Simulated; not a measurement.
**Magnetic state of Pt/1 ML Fe on Pt(111), fcc site, 2 substrate layers from several starts**

A self-consistent run ends on one state, which hangs on the start. Several orders of Pt/1 ML Fe on Pt(111), fcc site, 2 substrate layers are therefore started and their energies compared.

Calculated with an electronic-structure code; PBE; plane-wave spin-polarised DFT, collinear, PAW, relaxation of atoms; PAW set soft_1.

**1. The structure**

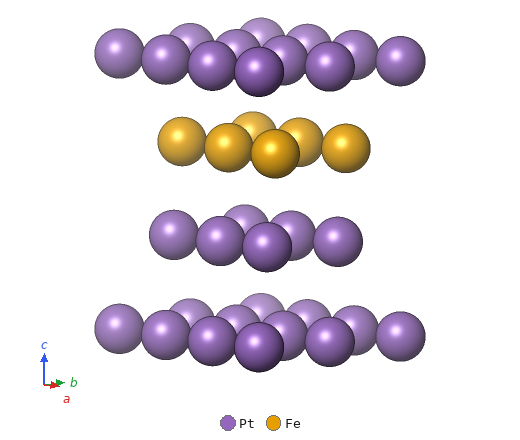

The cell as given, from the side, with the c axis up (platinum purple, iron orange). 3×2×1 cells are drawn. Some periodic images of atoms are drawn too.

The cell holds 4 atoms: 3 Pt and 1 Fe. Its edges and angles: a = 2.773 Å, b = 2.773 Å, c = 20.479 Å, α = 90.0°, β = 90.0°, γ = 120.0°. pseudomorphic film on the measured substrate lattice, hard-sphere layer spacings, unrelaxed, 14 A of vacuum. Vacuum lies along c.

**2. A first, coarse relaxation**

The free atoms are relaxed at fixed cell.

input.yaml

```yaml
crystal:
  lattice:
    - [2.773131, 0.0, 0.0]
    - [-1.386566, 2.401602, 0.0]
    - [0.0, 0.0, 20.478936]
  atoms:
    - { symbol: Pt, position: [0.0, 0.0, 0.341815] }
    - { symbol: Pt, position: [0.666667, 0.333333, 0.45238] }
    - { symbol: Fe, position: [0.333333, 0.666667, 0.555282], spin: 2.8 }
    - { symbol: Pt, position: [0.0, 0.0, 0.658185] }
magnetization:
  spin_polarized: true
kpoints:
  mp_grid: { grid: [12, 12, 1] }
hamiltonian:
  xc: pbe
  pseudopotentials: { kind: paw, paw: { folder: soft_1 } }
scf:
  occupations: { method: fermi_dirac, width: 0.05 }
  lower_state_search: "off"
relax:
  adjacent_minimum: "off"
  f_tol: 0.05
  max_steps: 40
```

Run with:

```sh
> dft run input.yaml --threads 4 --pin off --max-ram 8192MiB --backend cpu --events-out ev --progress --plain --runs-dir out
```

Numbers of over 12 decimals in the logs are rounded to 6 here.

Log:

```text
Warning: the atoms were moved onto the symmetric positions of the space group found under crystal.symmetry.tolerance 1.0e-5 (fractional; no operation is sought that the atoms, as they stand in a round, miss by more than twice it, and no atom is moved by as much as it), and the run uses the moved positions. Before a round's move an operation carried an atom to 2.77e-6 Å from where it should land, the largest such dist [...]
Engine: dft, aarch64-unknown-linux-gnu
Pseudopotentials: kind: paw
Pseudopotential: Pt, paw, valence charge 18, recommended cutoff 420 eV (normal), soft_1/Pt.paw
Pseudopotential: Fe, paw, valence charge 16, recommended cutoff 420 eV (normal), soft_1/Fe.paw
Functional definition: PBE
  parameter kappa = 0.804
  parameter beta = 0.066725
  exchange = pbe_x(kappa = kappa, mu = beta*pi^2/3)
  correlation = pbe_c(beta = beta)
Crystal: 4 atoms, lattice volume = 136.389 Å³
Basis set: ecut = 420 eV, 2685 PW (Γ), exchange–correlation on 40×40×288 points (8 copies of the dense FFT grid, shifted against one another)
Bands: 44, of which v1, the nominal top of the filled ones, is band 35 counted from 1 (34 counted from 0)
Symmetry: 6 space group operations
Space group: P3m1 (ITA 156), of the structure as read, at distance tolerance 5.1e-5 Å
Magnetic group: BNS 156.49 (UNI 1279), of the structure as read, at distance tolerance 5.1e-5 Å
k-points: 19 of 144 (time reversal used)
Non-local potential: Pt, projectors of the file, l = 0: 3, l = 1: 2, l = 2: 2, l = 3: 1
Non-local potential: Fe, projectors of the file, l = 0: 3, l = 1: 2, l = 2: 3, l = 3: 1
PAW form: soft (Blöchl's): semilocal exchange-correlation on the pseudo side does not see the compensation charge
PAW one-centre angular grid: Pt, 590 points (default); XC on 64 Gauss nodes
PAW one-centre angular grid: Fe, 590 points (default); XC on 64 Gauss nodes
Initial density: superposition of atomic densities (neutral atoms: chi_scale 0, normalization atom)
Starting moments: Σ|m| = 2.8 μB on 1 of 4 sites
Initial wavefunctions: pseudopotential atomic-orbital guess
Functional: x = pbe(κ = 0.804, μ = 0.219515), c = pbe(β = 0.066725)
SCF iter   1: F=—  HF=-42059.922785 eV  |F-HF|=—  |Δ(HF+E_count)|=         —  Δρ=1.71e-1 (↑5.76e-2 ↓1.71e-1)  dr2=2.31e2  dr2_m=5.95e0  M=0.818 μB ∫|m|=0.977 μB  β_m=0.30  ethr=3.10e-3  ⟨swp⟩=9.6  Hψ=7639  notcnv=0  defer=1
preconditioner: auto → LDOS  [metal: Δε(μ)=0.009 eV  Ē_g=7.332 eV  σ=0.050 eV  W_gap=0.05  n_scr=14 (ndim 8)  ℏωp=19.6 eV  f_vac=0.516  D(μ)=4.67/eV (n_scr^D=16)]
spin=Collinear: LDOS preconditioning applied to the charge; magnetization (m = ρ↑ − ρ↓) channel mixes plain (no charge-response kernel on spin).
SCF iter   2: F=—  HF=-42055.233685 eV  |F-HF|=—  |Δ(HF+E_count)|=    4.69e0  Δρ=7.75e-2 (↑4.95e-2 ↓7.75e-2)  dr2=5.55e1  dr2_m=3.02e-1  M=1.793 μB ∫|m|=1.983 μB  β_m=0.30  ethr=3.10e-3  ⟨swp⟩=2.7  Hψ=3009  notcnv=0  defer=57
SCF iter   3: F=—  HF=-42053.826022 eV  |F-HF|=—  |Δ(HF+E_count)|=    1.41e0  Δρ=3.92e-2 (↑3.14e-2 ↓3.92e-2)  dr2=4.74e0  dr2_m=1.41e0  M=3.279 μB ∫|m|=3.317 μB  β_m=1.00  ethr=3.10e-3  ⟨swp⟩=2.4  Hψ=2728  notcnv=0  defer=52
SCF iter   4: F=—  HF=-42053.736225 eV  |F-HF|=—  |Δ(HF+E_count)|=   8.98e-2  Δρ=1.06e-2 (↑8.33e-3 ↓1.06e-2)  dr2=1.68e0  dr2_m=6.02e-2  M=3.524 μB ∫|m|=3.622 μB  β_m=1.00  ethr=3.10e-3  ⟨swp⟩=2.0  Hψ=2080  notcnv=0  defer=54
SCF iter   5: F=—  HF=-42053.848789 eV  |F-HF|=—  |Δ(HF+E_count)|=   1.13e-1  Δρ=6.25e-3 (↑3.11e-3 ↓6.25e-3)  dr2=1.88e-1  dr2_m=5.69e-3  M=3.432 μB ∫|m|=3.579 μB  β_m=0.30  ethr=2.40e-3  ⟨swp⟩=2.2  Hψ=1890  notcnv=0  defer=53
Mixer restart at iter 5: flushing history
spin-set hold released at iteration 5 (site moments contracting): the magnetisation degrees of freedom join the quasi-Newton model from the next iteration; the mixer history was flushed
SCF iter   6: F=—  HF=-42053.969848 eV  |F-HF|=—  |Δ(HF+E_count)|=   1.21e-1  Δρ=3.71e-3 (↑3.71e-3 ↓2.65e-3)  dr2=4.74e-2  dr2_m=6.77e-3  M=3.527 μB ∫|m|=3.674 μB  β_m=0.65  ethr=2.69e-4  ⟨swp⟩=2.3  Hψ=2556  notcnv=0  defer=49
SCF iter   7: F=—  HF=-42054.115053 eV  |F-HF|=—  |Δ(HF+E_count)|=   1.45e-1  Δρ=7.36e-3 (↑2.88e-3 ↓7.36e-3)  dr2=1.71e-1  dr2_m=3.06e-2  M=3.722 μB ∫|m|=3.876 μB  β_m=0.82  ethr=6.77e-5  ⟨swp⟩=2.1  Hψ=3139  notcnv=0  defer=49
SCF iter   8: F=—  HF=-42054.129546 eV  |F-HF|=—  |Δ(HF+E_count)|=   1.45e-2  Δρ=4.13e-3 (↑4.13e-3 ↓2.10e-3)  dr2=3.78e-2  dr2_m=8.25e-3  M=3.714 μB ∫|m|=3.881 μB  β_m=0.67  ethr=6.77e-5  ⟨swp⟩=2.4  Hψ=3157  notcnv=0  defer=49
SCF iter   9: F=—  HF=-42054.125312 eV  |F-HF|=—  |Δ(HF+E_count)|=   4.23e-3  Δρ=2.33e-3 (↑9.61e-4 ↓2.33e-3)  dr2=1.74e-2  dr2_m=7.71e-4  M=3.733 μB ∫|m|=3.904 μB  β_m=0.53  ethr=5.40e-5  ⟨swp⟩=2.2  Hψ=3231  notcnv=0  defer=49
SCF iter  10: F=—  HF=-42054.123727 eV  |F-HF|=—  |Δ(HF+E_count)|=   1.59e-3  Δρ=3.76e-4 (↑2.33e-4 ↓3.76e-4)  dr2=6.58e-4  dr2_m=6.86e-5  M=3.726 μB ∫|m|=3.900 μB  β_m=0.55  ethr=2.48e-5  ⟨swp⟩=2.1  Hψ=2510  notcnv=0  defer=50
SCF iter  11: F=—  HF=-42054.123743 eV  |F-HF|=—  |Δ(HF+E_count)|=   1.65e-5  Δρ=1.86e-4 (↑1.40e-4 ↓1.86e-4)  dr2=7.23e-5  dr2_m=2.81e-5  M=3.726 μB ∫|m|=3.902 μB  β_m=0.72  ethr=9.41e-7  ⟨swp⟩=2.0  Hψ=2499  notcnv=0  defer=50
SCF iter  12: F=-42054.123756 eV  HF=-42054.123770 eV  |F-HF|=1.38e-5  |Δ(HF+E_count)|=   2.68e-5  Δρ=8.98e-5 (↑6.10e-5 ↓8.98e-5)  dr2=1.83e-5  dr2_m=4.38e-6  M=3.729 μB ∫|m|=3.905 μB  ethr=8.93e-8  ⟨swp⟩=4.5  Hψ=5359  notcnv=0
SCF 1 converged in 12 iterations: F = -42054.123756 eV  dr2 = 1.83e-5
[...]
relax step   1: F+E_penalty+E_count = -42054.12375597 eV  Δ(F+E_penalty+E_count) = +0.000e0 eV  max|allowed force component| = 1.048e0 eV/Å  Δτ_max = 0.0000 Å  (12 SCF iters, dr2 threshold 6.25e-5 eV, accepted)
[...]
relax step   2: F+E_penalty+E_count = -42054.13538179 eV  Δ(F+E_penalty+E_count) = -1.163e-2 eV  max|allowed force component| = 5.430e-1 eV/Å  Δτ_max = 0.1984 Å  (8 SCF iters, dr2 threshold 6.87e-5 eV, accepted)
[...]
relax step   4: F+E_penalty+E_count = -42054.18138329 eV  Δ(F+E_penalty+E_count) = -2.701e-2 eV  max|allowed force component| = 1.807e-2 eV/Å  Δτ_max = 0.0738 Å  (6 SCF iters, dr2 threshold 9.72e-5 eV, accepted)
[...]
relax step   5: F+E_penalty+E_count = -42054.18142419 eV  Δ(F+E_penalty+E_count) = -4.090e-5 eV  max|allowed force component| = 1.944e-2 eV/Å  Δτ_max = 0.0000 Å  (6 SCF iters, accepted)
SCF converged after 6 iterations
Magnetization: 3.8044 μB (36.9022 up, 33.0978 down)
Absolute magnetization: 3.9833 μB (∫|ρ↑−ρ↓|, with the PAW one-centre terms)
Spin contamination: 0.1534 ħ² per cell (⟨S²⟩ above its minimum at these occupations)
Per-site moments (μB) at R_I (Å): [(0.025560, 1.143917), (0.355600, 1.082373), (3.075726, 1.082373), (0.329439, 1.090359)]
Free energy (F): -42054.181424 eV
Harris-Foulkes:  -42054.181424 eV  (|F-HF|=1.62e-8)
Internal energy: -42054.150927 eV  (E = F + TS)
E sigma→0 (E₀):  -42054.166176 eV
Entropy (-TS):   -0.030497 eV (-7.624 meV/atom)
Fermi energy:    6.147388 eV
--- Per-component energies (eV) ---
  E_band       = -1712.222455
  E_kinetic    = 2112.931663
  E_local      = -82542.556660  (includes V_loc(G=0)·N_el)
  E_nonlocal   = 903.735554
  E_hartree    = 40022.193688
  E_xc         = -803.875489
  E_vxc        = -951.011511  (∫ρ·V_xc dr)
  E_paw        = -29834.730458  (= ΣΔE_a)
  E_vpaw       = -1279.741769  (= ΣTr[D̂ρ^β])
  E_aug_tail   = 0.002252  (compensation charges beyond the density's cutoff)
  E_ewald      = 28088.148521
  E_smearing   = -0.030497  (= −TS)
  E_closure    = -0.000000  (closes the sum)
  Σ components = -42054.181424   (vs F -42054.181424, Δ=0.00e0)
--- Forces (eV/Å), atoms counted from 1 ---
  atom   1  Pt    -0.00000000     0.00000000     0.01718319
  atom   2  Pt     0.00000000    -0.00000000    -0.01944700
  atom   3  Fe     0.00000000    -0.00000000     0.00605221
  atom   4  Pt    -0.00000000     0.00000000    -0.00380670
  max |Σ_I F_I| component: 1.83e-5 eV/Å
--- Relaxed structure (5 steps of the walk, 5 accepted, 0 SCFs on fresh bases) ---
  F+E_penalty+E_count = -42054.18142419 eV   max|allowed force component| = 1.944e-2 eV/Å
  atoms:
    - { symbol: Pt, position: [-1.8583355938186843e-18, -1.3603960721889755e-18, 0.337504] }
    - { symbol: Pt, position: [0.666667, 0.333333, 0.454811] }
    - { symbol: Fe, position: [0.333333, 0.666667, 0.556322] }
    - { symbol: Pt, position: [3.6196185665515906e-19, 2.649744694735441e-19, 0.659025] }
```

Run time: 21 s. Hardware: 4 threads of Arm Neoverse V2, shared host; peak memory 0.51 GiB; 79 s of CPU time.

The steps of the relaxation:

| step | energy less that of the first step (eV) | largest force component (eV/Å) |
| --- | --- | --- |
| 1 | 0.0000 | 1.0481 |
| 2 | -0.0116 | 0.5430 |
| 3 | -0.0306 | 0.6018 |
| 4 | -0.0576 | 0.0181 |
| 5 | -0.0577 | 0.0194 |

Forces are held to the 6 operations that the run works with; a distortion that breaks them can't arise in this run.

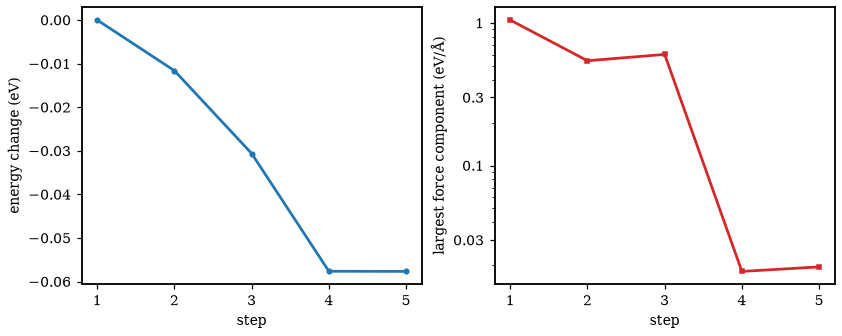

Energy and largest force along the relaxation.

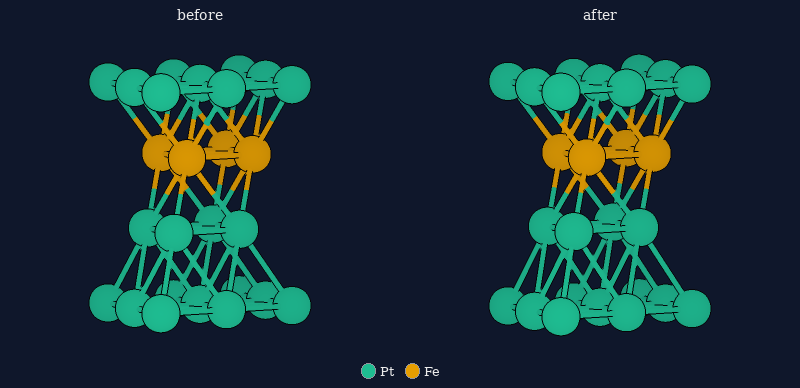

Before and after, at one scale.

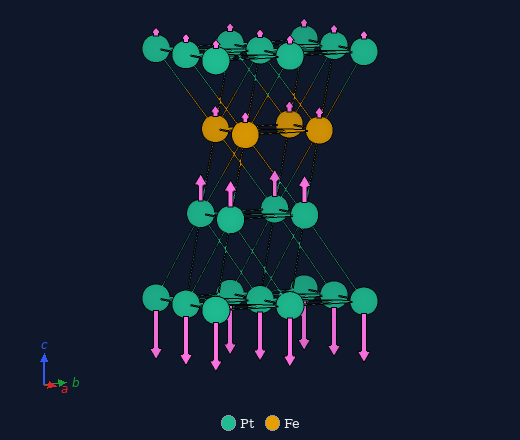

Displacements in the relaxation, exaggerated; the longest in the cell stands for 0.09 Å. 2×2×1 cells are drawn. Some periodic images of atoms are drawn too.

The atoms that moved most (Å):

| atom | dx | dy | dz | length |
| --- | --- | --- | --- | --- |
| Pt1 | 0.000 | 0.000 | -0.088 | 0.088 |
| Pt2 | 0.000 | 0.000 | 0.050 | 0.050 |
| Fe3 | 0.000 | 0.000 | 0.021 | 0.021 |
| Pt4 | 0.000 | 0.000 | 0.017 | 0.017 |

Final coordinates:

```cif
data_structure
_symmetry_space_group_name_H-M 'P 1'
_symmetry_Int_Tables_number 1
_cell_length_a 2.7731
_cell_length_b 2.7731
_cell_length_c 20.4789
_cell_angle_alpha 90.000
_cell_angle_beta 90.000
_cell_angle_gamma 120.000
_cell_volume 136.39
loop_
_atom_site_label
_atom_site_type_symbol
_atom_site_fract_x
_atom_site_fract_y
_atom_site_fract_z
_atom_site_occupancy
Pt1 Pt 0.00000 0.00000 0.33750 1
Pt2 Pt 0.66667 0.33333 0.45481 1
Fe3 Fe 0.33333 0.66667 0.55632 1
Pt4 Pt 0.00000 0.00000 0.65902 1
```

The relaxation ends 14 meV an atom lower, with a largest force component of 0.019 eV/Å.

**3. Relaxation**

Starting from the last geometry, the atoms are relaxed further.

input.yaml, the sections that differ from step 2:

```yaml
crystal:
  lattice:
    - [2.77313106, 2.9e-07, 0.0]
    - [-1.38656578, 2.4016018, 0.0]
    - [0.0, 0.0, 20.478936]
  atoms:
    - { symbol: Pt, position: [0.0, 0.0, 0.33750408] }
    - { symbol: Pt, position: [0.66666667, 0.33333333, 0.45481084] }
    - { symbol: Fe, position: [0.33333333, 0.66666667, 0.55632241], spin: 2.8 }
    - { symbol: Pt, position: [0.0, 0.0, 0.65902467] }
kpoints:
  mp_grid: { grid: [18, 18, 1] }
relax:
  adjacent_minimum: "off"
  f_tol: 0.01
  max_steps: 60
# magnetization, hamiltonian, scf: as in step 2
```

Log:

```text
[...]
Crystal: 4 atoms, lattice volume = 136.389 Å³
Basis set: ecut = 420 eV, 2685 PW (Γ), exchange–correlation on 40×40×288 points (8 copies of the dense FFT grid, shifted against one another)
Bands: 44, of which v1, the nominal top of the filled ones, is band 35 counted from 1 (34 counted from 0)
Symmetry: 6 space group operations
[...]
k-points: 37 of 324 (time reversal used)
[...]
Starting moments: Σ|m| = 2.8 μB on 1 of 4 sites
[...]
SCF iter   1: F=—  HF=-42059.808647 eV  |F-HF|=—  |Δ(HF+E_count)|=         —  Δρ=1.69e-1 (↑5.66e-2 ↓1.69e-1)  dr2=2.21e2  dr2_m=5.75e0  M=0.855 μB ∫|m|=1.038 μB  β_m=0.30  ethr=3.10e-3  ⟨swp⟩=9.6  Hψ=14809  notcnv=0  defer=4
[...]
SCF iter  14: F=-42054.171194 eV  HF=-42054.171195 eV  |F-HF|=5.68e-7  |Δ(HF+E_count)|=   2.56e-7  Δρ=1.14e-5 (↑1.14e-5 ↓9.13e-6)  dr2=6.03e-7  dr2_m=2.76e-8  M=3.807 μB ∫|m|=3.972 μB  ethr=3.49e-9  ⟨swp⟩=3.0  Hψ=11805  notcnv=0
SCF 1 converged in 14 iterations: F = -42054.171194 eV  dr2 = 6.03e-7
[...]
relax step   1: F+E_penalty+E_count = -42054.17119394 eV  Δ(F+E_penalty+E_count) = +0.000e0 eV  max|allowed force component| = 7.018e-2 eV/Å  Δτ_max = 0.0000 Å  (14 SCF iters, dr2 threshold 2.50e-6 eV, accepted)
[...]
relax step   2: F+E_penalty+E_count = -42054.17149326 eV  Δ(F+E_penalty+E_count) = -2.993e-4 eV  max|allowed force component| = 3.062e-2 eV/Å  Δτ_max = 0.0074 Å  (7 SCF iters, dr2 threshold 3.08e-7 eV, accepted)
[...]
relax step   3: F+E_penalty+E_count = -42054.17158645 eV  Δ(F+E_penalty+E_count) = -9.318e-5 eV  max|allowed force component| = 1.826e-3 eV/Å  Δτ_max = 0.0043 Å  (6 SCF iters, accepted)
SCF converged after 6 iterations
Magnetization: 3.8079 μB (36.9039 up, 33.0961 down)
Absolute magnetization: 3.9735 μB (∫|ρ↑−ρ↓|, with the PAW one-centre terms)
[...]
Per-site moments (μB) at R_I (Å): [(0.037315, 1.143917), (0.348654, 1.081940), (3.075687, 1.081940), (0.323302, 1.086906)]
Free energy (F): -42054.171586 eV
[...]
Internal energy: -42054.138665 eV  (E = F + TS)
E sigma→0 (E₀):  -42054.155126 eV
Entropy (-TS):   -0.032921 eV (-8.230 meV/atom)
Fermi energy:    6.144932 eV
[...]
--- Forces (eV/Å), atoms counted from 1 ---
  atom   1  Pt    -0.00000000     0.00000000    -0.00180555
  atom   2  Pt     0.00000000    -0.00000000     0.00027899
  atom   3  Fe     0.00000000    -0.00000000     0.00058186
  atom   4  Pt     0.00000000     0.00000000     0.00102826
  max |Σ_I F_I| component: 8.36e-5 eV/Å
--- Relaxed structure (3 steps of the walk, 3 accepted, 0 SCFs on fresh bases) ---
  F+E_penalty+E_count = -42054.17158645 eV   max|allowed force component| = 1.826e-3 eV/Å
  atoms:
    - { symbol: Pt, position: [0, 0, 0.337574] }
    - { symbol: Pt, position: [0.666667, 0.333333, 0.455002] }
    - { symbol: Fe, position: [0.333333, 0.666667, 0.556449] }
    - { symbol: Pt, position: [1.0594672777379896e-19, 0, 0.658637] }
```

Run time: 26 s. Hardware: 4 threads; peak memory 0.62 GiB; 1.7 min of CPU time.

Relaxation path:

| step | energy less that of the first step (eV) | largest force component (eV/Å) |
| --- | --- | --- |
| 1 | 0.0000 | 0.0702 |
| 2 | -0.0003 | 0.0306 |
| 3 | -0.0004 | 0.0018 |

The run keeps the 6 symmetry operations that it works with, so distortions that break them were not tested.

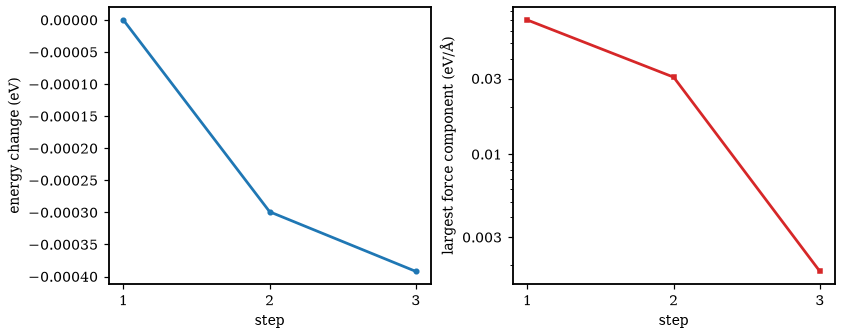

Energy and largest force along the relaxation.

The relaxed structure:

```cif
data_structure
_symmetry_space_group_name_H-M 'P 1'
_symmetry_Int_Tables_number 1
_cell_length_a 2.7731
_cell_length_b 2.7731
_cell_length_c 20.4789
_cell_angle_alpha 90.000
_cell_angle_beta 90.000
_cell_angle_gamma 120.000
_cell_volume 136.39
loop_
_atom_site_label
_atom_site_type_symbol
_atom_site_fract_x
_atom_site_fract_y
_atom_site_fract_z
_atom_site_occupancy
Pt1 Pt 0.00000 0.00000 0.33757 1
Pt2 Pt 0.66667 0.33333 0.45500 1
Fe3 Fe 0.33333 0.66667 0.55645 1
Pt4 Pt 0.00000 0.00000 0.65864 1
```

First to last step the energy falls by 0.000 eV; the largest move, 0.008 Å, is that of Pt4.

(Part 1 of 2 ends here.)

[Logs and program files are shortened in this print: banners, set-up blocks, solver, clock and traceback lines can be left out without a mark of their own.]

[Logs are printed without paths, hosts, clocks, repeated set-up lines and the standing remarks that a program may print on its own settings, such as how far it seeks lower states.]

[Hosts, paths, dates, database ids (printed as entryN), source tags and the programs' standing remarks are cut or masked in the printed files.]

[Where a cell is said to come from a database of computed structures, the database is the Materials Project.]
